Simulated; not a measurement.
BNH₄ClF: several calculations on one system

**1. Relaxation**

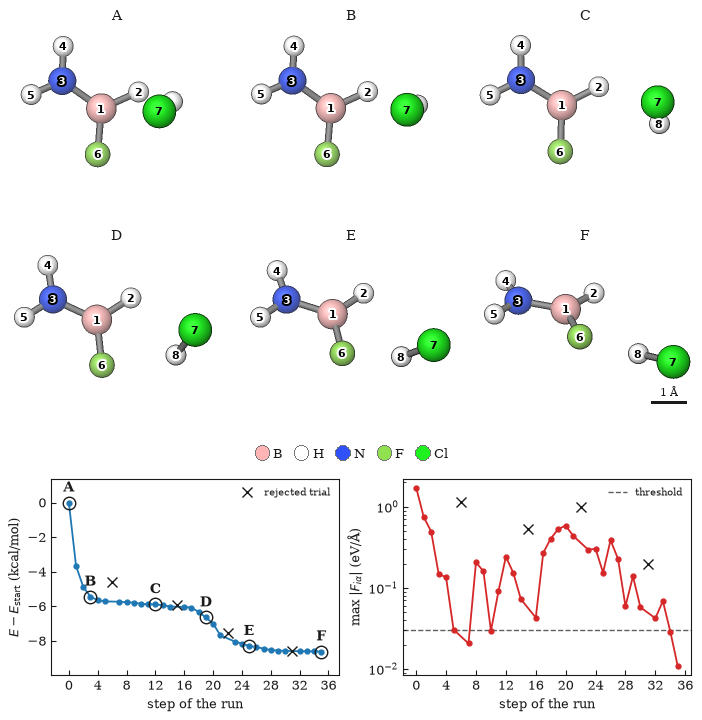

Frames of a relaxation of BNH4ClF, marked on the history of the run. Style: ball-and-stick. Shown from a free direction.

The run was meant to prepare an end point of a later path (reaction) calculation, from a guessed geometry; whether the relaxed structure still is that end point isn't judged here.

Computed with RHF/6-31G*.

Input
```yaml
crystal:
  periodic: [false, false, false]
  atoms:
    - { symbol: B, position_ang: [0.111554, -0.107238, -0.137366] }
    - { symbol: H, position_ang: [0.061342, -0.37258, 1.023002] }
    - { symbol: "N", position_ang: [1.295744, -0.202252, -0.857208] }
    - { symbol: H, position_ang: [2.164589, -0.459761, -0.448295] }
    - { symbol: H, position_ang: [1.348848, 0.033089, -1.823825] }
    - { symbol: F, position_ang: [-1.010653, 0.244976, -0.748854] }
    - { symbol: Cl, position_ang: [0.100106, 2.509492, 1.47746] }
    - { symbol: H, position_ang: [-0.13153, 1.277574, 1.879786] }
basis:
  gaussian: { orbitals: "6-31G*" }
hamiltonian:
  xc: hf
relax:
  f_tol: 0.03
  max_steps: 50
```

Run as
```bash
dft run input.yaml --threads 1 --pin off --max-ram 2048MiB --backend cpu --events-out ev --progress --plain --runs-dir out
```

What happens along the run?

Over 31 accepted moves (35 points after the start) the energy falls by 8.61 kcal/mol. The largest force component goes from 1.7 to 0.011 eV/Å. The line search rejected the trial steps at points 6, 15, 22, 31 of the run, counted from 0. The forces were under the threshold at step 7 (counted from 0), but the run went on from there. The atom that moves furthest after the best rigid fit is Cl7 (1.62 Å). Largest moves by element: Cl 1.62 Å, F 1.50 Å, H 1.40 Å, B 0.57 Å, N 0.52 Å. Near-neighbour distances that change, for instance: Cl7–H8 1.316 → 1.268 Å, B1–F6 1.326 → 1.341 Å, B1–H2 1.191 → 1.186 Å. From step 0 to 3: Cl7 moves most (0.54 Å), energy −5.44 kcal/mol. From step 3 to 12: H8 moves most (0.61 Å), energy −0.44 kcal/mol. From step 12 to 19: F6 moves most (0.56 Å), energy −0.76 kcal/mol. From step 19 to 25: F6 moves most (0.57 Å), energy −1.65 kcal/mol. From step 25 to 35: Cl7 moves most (0.57 Å), energy −0.32 kcal/mol.

```tsv
step	E − E(0), kcal/mol	largest force component, eV/Å	note
0	0.00	1.7223	
1	-3.67	0.7542	
2	-4.87	0.4958	
3	-5.44	0.1499	
4	-5.64	0.1347	
5	-5.71	0.0306	
6	-4.60	1.1472	rejected
7	-5.73	0.0207	
8	-5.76	0.2071	
9	-5.79	0.1600	
10	-5.85	0.0294	
11	-5.88	0.0904	
13	-5.93	0.1527	
14	-6.01	0.0728	
15	-5.93	0.5404	rejected
17	-6.07	0.2702	
18	-6.32	0.4056	
19	-6.65	0.5316	
21	-7.67	0.4392	
22	-7.54	0.9871	rejected
23	-8.03	0.2966	
24	-8.16	0.3035	
26	-8.35	0.3878	
27	-8.45	0.2287	
28	-8.53	0.0596	
30	-8.58	0.0576	
31	-8.56	0.1956	rejected
32	-8.59	0.0422	
34	-8.61	0.0289	
35	-8.61	0.0108
```

Limits of the set-up: Hartree-Fock leaves out electron correlation.

**2. Relaxation**

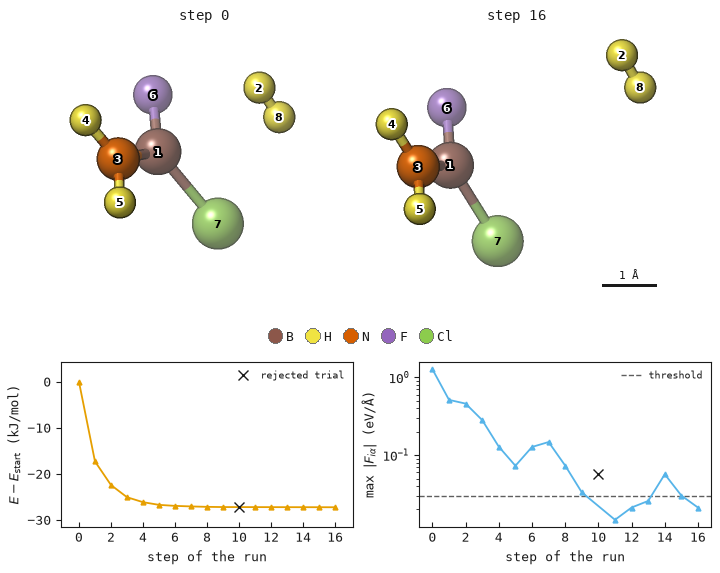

First and last geometry of a relaxation of BNH4ClF, with the history of the run. A ball-and-stick model, seen at a tilt.

The run was meant to prepare an end point of a later path (reaction) calculation, from a guessed geometry; whether the relaxed structure still is that end point isn't judged here.

The calculation used RHF/6-31G*. (no spin polarisation; force threshold 0.03 eV/Å; at most 50 steps)

What do the curves and the structures tell?

Answer. It converged. The atom that moves furthest after the best rigid fit is H2 (1.17 Å). Largest moves by element: H 1.17 Å, Cl 0.72 Å, B 0.46 Å, F 0.44 Å, N 0.27 Å. Among the contacts that change: B1–Cl7 1.827 → 1.778 Å, H2–H8 0.700 → 0.731 Å, B1–F6 1.313 → 1.317 Å. After 15 accepted moves (16 points after the start) the energy has fallen by 27.2 kJ/mol. The largest force component goes from 1.3 to 0.021 eV/Å. The line search rejected the trial step at point 10 of the run, counted from 0. The forces were under the threshold at step 11 (counted from 0), but the run went on from there.

```json
{"step": "0", "E − E(0), kJ/mol": "0.00", "largest force component, eV/Å": "1.2721", "note": ""}
{"step": "1", "E − E(0), kJ/mol": "-17.28", "largest force component, eV/Å": "0.5140", "note": ""}
{"step": "2", "E − E(0), kJ/mol": "-22.40", "largest force component, eV/Å": "0.4601", "note": ""}
{"step": "3", "E − E(0), kJ/mol": "-25.04", "largest force component, eV/Å": "0.2822", "note": ""}
{"step": "4", "E − E(0), kJ/mol": "-26.12", "largest force component, eV/Å": "0.1284", "note": ""}
{"step": "5", "E − E(0), kJ/mol": "-26.70", "largest force component, eV/Å": "0.0730", "note": ""}
{"step": "6", "E − E(0), kJ/mol": "-26.92", "largest force component, eV/Å": "0.1274", "note": ""}
{"step": "7", "E − E(0), kJ/mol": "-27.04", "largest force component, eV/Å": "0.1475", "note": ""}
{"step": "8", "E − E(0), kJ/mol": "-27.13", "largest force component, eV/Å": "0.0734", "note": ""}
{"step": "9", "E − E(0), kJ/mol": "-27.17", "largest force component, eV/Å": "0.0332", "note": ""}
{"step": "10", "E − E(0), kJ/mol": "-27.17", "largest force component, eV/Å": "0.0565", "note": "rejected"}
{"step": "11", "E − E(0), kJ/mol": "-27.19", "largest force component, eV/Å": "0.0147", "note": ""}
{"step": "12", "E − E(0), kJ/mol": "-27.19", "largest force component, eV/Å": "0.0212", "note": ""}
{"step": "13", "E − E(0), kJ/mol": "-27.20", "largest force component, eV/Å": "0.0258", "note": ""}
{"step": "14", "E − E(0), kJ/mol": "-27.20", "largest force component, eV/Å": "0.0568", "note": ""}
{"step": "15", "E − E(0), kJ/mol": "-27.21", "largest force component, eV/Å": "0.0302", "note": ""}
{"step": "16", "E − E(0), kJ/mol": "-27.22", "largest force component, eV/Å": "0.0212", "note": ""}
```

Limits of the set-up: the start holds two separate molecules, 2.4 Å apart at their closest, whose relative position is a soft coordinate and is computed without a dispersion correction; Hartree-Fock leaves out electron correlation.

**3. Path**

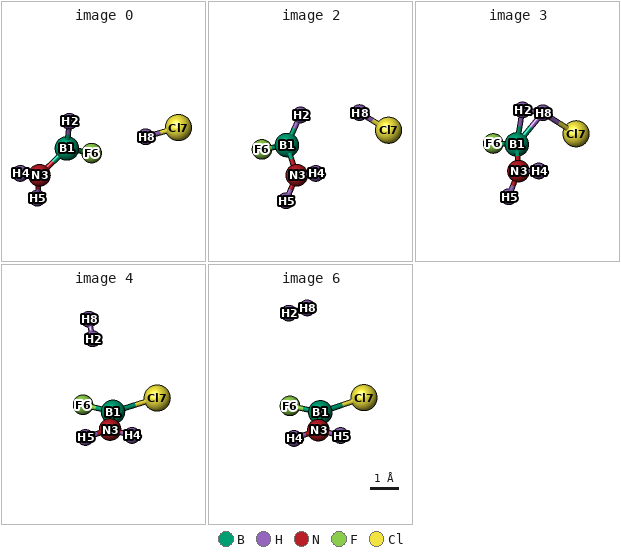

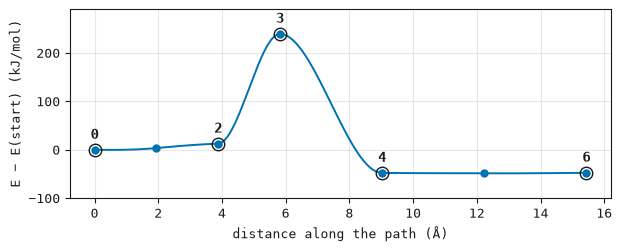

A search for the minimum-energy path of BNH₄ClF by the nudged elastic band. Images are numbered from 0 (start) to 6 (end). A ball-and-stick model, seen from a free direction.

Theory: RHF/6-31G*. Set-up: 5 movable images; climbing image; force threshold 0.03 eV/Å; iteration limit 60; starting path through a guess of the saddle point.

Q: What happens along the path, and what is the barrier?

A: The highest point, image 3, lies 239.6 kJ/mol above the start and 287.0 kJ/mol above the end; the end is at −47.4 kJ/mol relative to the start. Image 5 lies below both ends, at −48.4 kJ/mol, which points to an intermediate minimum that so few images don't resolve. Breaking: B1–H2 (1.19 → 1.35 at the top → 4.03 Å), Cl7–H8 (1.27 → 1.73 at the top → 4.27 Å). Forming: B1–Cl7 (4.53 → 2.37 at the top → 1.78 Å), H2–H8 (3.64 → 0.88 at the top → 0.73 Å). The band is converged. At the top, the vibrational analysis gives one imaginary mode (1110i cm⁻¹), as a transition state must have.

Limits of the set-up: Hartree-Fock leaves out electron correlation.

Run times: 4 timed runs behind this took 22 s to 2.8 min of wall time each, on one thread of Arm Neoverse V2. The hosts were shared with other jobs. The program was a development build.
